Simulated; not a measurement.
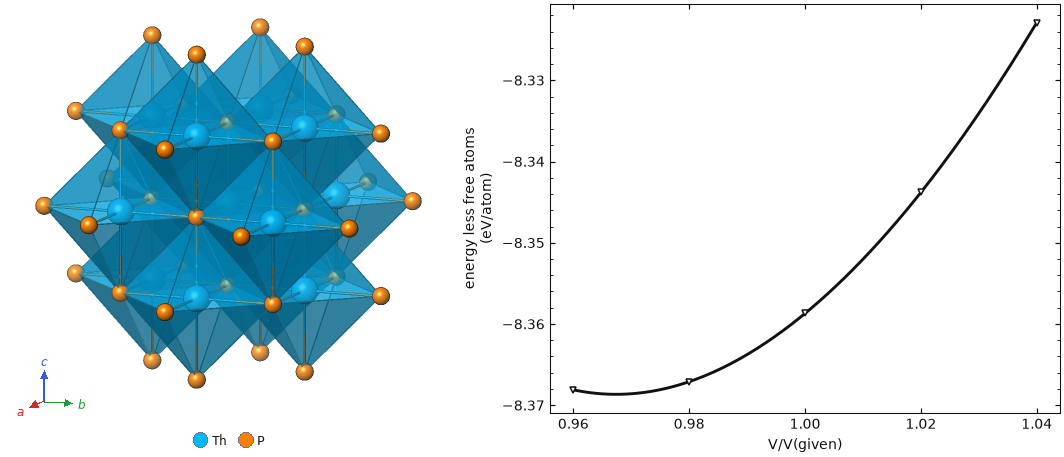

Calculation: periodic Kohn-Sham DFT of a crystal at fixed atoms, scaled to the stated factor times the given cell; pressure positive in compression, energy less spherical unpolarised free atoms. Level: PBEsol, no spin-orbit coupling.

- method: all-electron LAPW
- relativity: scalar
- k mesh: 11×11×11
- occupations: Fermi–Dirac
- smearing width: 0.08 eV
- basis error target: 0.5 (meV/atom)
- nucleus: Gaussian

Cell as given: a = 4.149 Å, b = 4.149 Å, c = 4.149 Å, α = 60.00°, β = 60.00°, γ = 60.00°; 2 atoms.

Energy less free atoms against V/V(given) for ThP, space group Fm-3m (No. 225). The conventional cell is drawn beside the plot.

V(given) is 25.25 Å³/atom.

The energy less free atoms rises from −8.3681 eV/atom at V/V(given) 0.96 to −8.3229 eV/atom at 1.04. The volume at zero pressure from a fit of the pressures is 24.4 Å³/atom. The bulk modulus from that fit is 120 GPa.

Caveats: no spin-orbit coupling on heavy atoms.

One of the inputs:
```
crystal:
  lattice:
    - [0.0, 2.9337153651, 2.9337153651]
    - [2.9337153651, 0.0, 2.9337153651]
    - [2.9337153651, 2.9337153651, 0.0]
  atoms:
    - { symbol: Th, position: [0.5, 0.5, 0.5] }
    - { symbol: P, position: [0.0, 0.0, 0.0] }
kpoints:
  mp_grid: { grid: [11, 11, 11] }
  band_path:
    path:
      - [0.0, 0.0, 0.0]
      - [0.5, 0.0, 0.5]
      - [0.625, 0.25, 0.625]
      - [0.375, 0.375, 0.75]
      - [0.0, 0.0, 0.0]
      - [0.5, 0.5, 0.5]
      - [0.5, 0.25, 0.75]
      - [0.5, 0.0, 0.5]
    npoints: 8
scf:
  occupations: { method: fermi_dirac, width: 0.08 }
hamiltonian:
  xc: pbesol
  pseudopotentials: { kind: all_electron, lapw: { basis_error: 0.0005 } }
output:
  forces: true
  stress: true
  eigenvalues: true
  populations: true
  dos: { projected: true, de: 0.2, e_range: [-14, 8] }
```

Timing: 5 timed runs behind this (inputs of 2 atoms) needed 8 to 17 s of wall time each (median 11 s), on one thread (processor not recorded). The program was a development build.
